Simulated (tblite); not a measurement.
**C2H6Cl2Si2 (SMILES C=C[Si]([SiH3])(Cl)Cl) at GFN1-xTB (accuracy 3)**

What is the vertical singlet–triplet gap of C2H6Cl2Si2 at GFN1-xTB (accuracy 3)? 

Program for the calculation: tblite 0.8.0.

### 1 Starting point

C2H6Cl2Si2 has 12 atoms, charge 0, and is taken as a singlet. As SMILES, `C=C[Si]([SiH3])(Cl)Cl`. Geometry: a rough force-field guess. This is one conformer, not always the lowest.

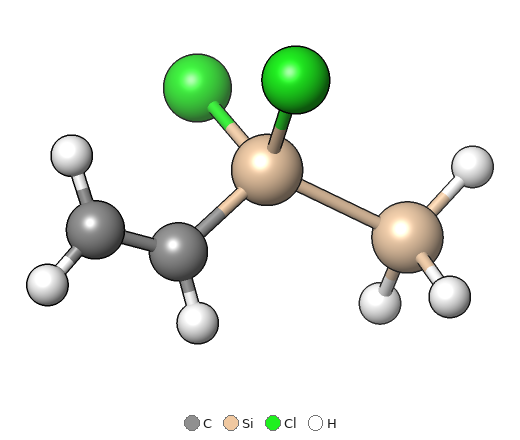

Viewed from a chosen angle; carbon grey, silicon light orange, chlorine green, hydrogen white.

### 2 Energy and gradient at GFN1-xTB (accuracy 3)

Input file script.py:

```python
import json
import numpy as np
from ase.io.zmatrix import parse_zmatrix
from tblite.ase import TBLite
from ase.units import Debye

mol = parse_zmatrix("""
C
C 1 1.343981
Si 2 1.816034 1 127.5127
Si 3 2.319037 2 116.46951 1 174.44873
Cl 3 2.068542 2 103.80545 1 53.25533
Cl 3 2.043884 2 105.86576 1 -57.81517
H 1 1.066273 2 120.17311 3 176.51213
H 1 1.091475 7 118.95617 2 170.73239
H 2 1.037675 1 118.73392 7 -6.23619
H 4 1.440326 3 112.25892 2 179.2018
H 4 1.446917 10 112.97968 3 -125.17909
H 4 1.515501 10 107.98757 11 -117.4588
""")
start = mol.get_positions()

mol.calc = TBLite(
    method="GFN1-xTB",
    charge=0,
    accuracy=3,
    guess="sad",
    spin_polarization=1.0,
)
print(f"Potential energy: {mol.get_potential_energy():.6f} eV")
print(f"Dipole: {np.linalg.norm(mol.get_dipole_moment()) / Debye:.4f} D")
print("Charges:", np.round(mol.get_charges(), 4))
print("Forces (eV/angstrom):")
for a, F in zip(mol, mol.get_forces()):
    print(f"{a.symbol:<2} {F[0]:11.6f} {F[1]:11.6f} {F[2]:11.6f}")
json.dump(dict(energy=mol.get_potential_energy(), forces=mol.get_forces().tolist(), dipole=mol.get_dipole_moment().tolist(), charges=mol.get_charges().tolist(),
               symbols=mol.get_chemical_symbols(), start=start.tolist(), final=mol.positions.tolist()), open("results.json", "w"))
```

On the command line:

```
$ python script.py
```

Output:

```text
------------------------------------------------------------
  cycle        total energy    energy error   density error
------------------------------------------------------------
      1     -19.74767369093  -1.9923773E+01   3.4267135E-01
      2     -19.76025050150  -1.2576811E-02   2.0251578E-01
      3     -19.75927992657   9.7057494E-04   2.1208032E-02
      4     -19.76073547681  -1.4555502E-03   7.5870762E-03
      5     -19.76111076336  -3.7528655E-04   1.7404441E-03
      6     -19.76111318239  -2.4190310E-06   8.0050416E-04
      7     -19.76111324444  -6.2048507E-08   1.0738376E-04
      8     -19.76111330513  -6.0690027E-08   2.8396250E-05
------------------------------------------------------------

 total:                                   0.010 sec
Potential energy: -537.727282 eV
Dipole: 2.1555 D
Charges: [-0.0271 -0.1163  0.293   0.203  -0.1376 -0.1134  0.0299  0.0316  0.0394
 -0.0587 -0.0641 -0.0797]
Forces (eV/angstrom):
C     0.804471    0.506017   -0.475943
C    -1.692346    0.408689    0.051294
Si    0.154424    2.181964    0.279816
Si   -0.397263   -0.656844   -0.960229
Cl    0.244798   -0.031882   -0.090350
Cl    0.195005    0.027847   -0.085511
H    -0.570439   -0.380841    0.144851
H    -0.067819   -0.363854    0.171088
H     0.575025   -2.180811    0.063215
H     0.347280    0.098462    0.089435
H     0.316158   -0.027796    0.161467
H     0.090705    0.419050    0.650867
```

Wall time 0.48 s (1 thread of Arm Neoverse V2, shared host).

### 3 The triplet at the same level

script.py, as its differences from that of step 2:

```diff
@@ -4,2 +4,3 @@
 from tblite.ase import TBLite
+from ase.units import kJ, mol as mol_
 from ase.units import Debye
@@ -25,2 +26,3 @@
     charge=0,
+    multiplicity=3,
     accuracy=3,
@@ -29,3 +31,3 @@
 )
-print(f"Potential energy: {mol.get_potential_energy():.6f} eV")
+print(f"Energy: {mol.get_potential_energy() / (kJ / mol_):.6f} kJ/mol")
 print(f"Dipole: {np.linalg.norm(mol.get_dipole_moment()) / Debye:.4f} D")
```

On the command line:

```
$ python script.py
```

Output:

```text
------------------------------------------------------------
  cycle        total energy    energy error   density error
------------------------------------------------------------
      1     -19.54476688375  -1.9720866E+01   4.0235316E-01
      2     -19.38658950227   1.5817738E-01   2.1438716E-01
      3     -19.39075999250  -4.1704902E-03   2.3300614E-01
      4     -19.53700279645  -1.4624280E-01   1.0092312E-01
      5     -19.58993539740  -5.2932601E-02   6.6101513E-02
      6     -19.60882851542  -1.8893118E-02   4.7131045E-02
      7     -19.61874103300  -9.9125176E-03   3.0415175E-02
      8     -19.62613146044  -7.3904274E-03   5.5739750E-03
      9     -19.62590732967   2.2413077E-04   7.4283935E-03
     10     -19.62616209197  -2.5476230E-04   1.5621871E-03
     11     -19.62616697965  -4.8876801E-06   6.8388791E-04
     12     -19.62616926699  -2.2873440E-06   4.1946439E-04
     13     -19.62616988775  -6.2075648E-07   1.8977862E-04
     14     -19.62617024608  -3.5833214E-07   7.6649617E-05
     15     -19.62617023457   1.1512036E-08   7.0534807E-05
     16     -19.62617024638  -1.1818074E-08   6.1224330E-05
     17     -19.62617028156  -3.5174018E-08   1.0058698E-05
------------------------------------------------------------

 total:                                   0.016 sec
Energy: -51528.502984 kJ/mol
Dipole: 3.8570 D
Charges: [-0.1507 -0.101   0.31    0.2669 -0.136  -0.1245  0.0445  0.0267  0.0397
 -0.048  -0.0569 -0.0706]
Forces (eV/angstrom):
C    -2.294278    1.313438   -0.040492
C     1.960350   -0.117207   -0.017743
Si   -0.347942    0.697508    0.133743
Si   -0.314177   -0.892288   -0.864626
Cl    0.091658    0.552260    0.079206
Cl    0.030384    0.739444   -0.365601
H    -0.306961   -0.412369   -0.155082
H    -0.169116   -0.424712    0.148452
H     0.916092   -1.889302    0.204409
H     0.095634    0.194082    0.076506
H     0.305627   -0.106043    0.216435
H     0.032730    0.345189    0.584793
```

Run time: 0.5 s. Hardware: 1 thread of Arm Neoverse V2, shared host.

### 4 What came out

At GFN1-xTB (accuracy 3):

```
                                        quantity         value
                           singlet: total energy  -19.76111 Eh
                          singlet: dipole moment        2.16 D
               singlet: largest force on an atom    2.256 eV/Å
                           triplet: total energy  -19.62617 Eh
                          triplet: dipole moment        3.86 D
               triplet: largest force on an atom    2.644 eV/Å
vertical energy of the triplet above the singlet      3.672 eV
```

**Reading.** At this shape the triplet lies 3.67 eV (354 kJ/mol) above the singlet. The largest force (singlet) is 2.26 eV/Å: the shape isn't a stationary point for this species at this level. The accuracy setting (singlet) is loose, so the last digits carry no meaning. The accuracy setting (triplet) is loose, so the last digits carry no meaning.
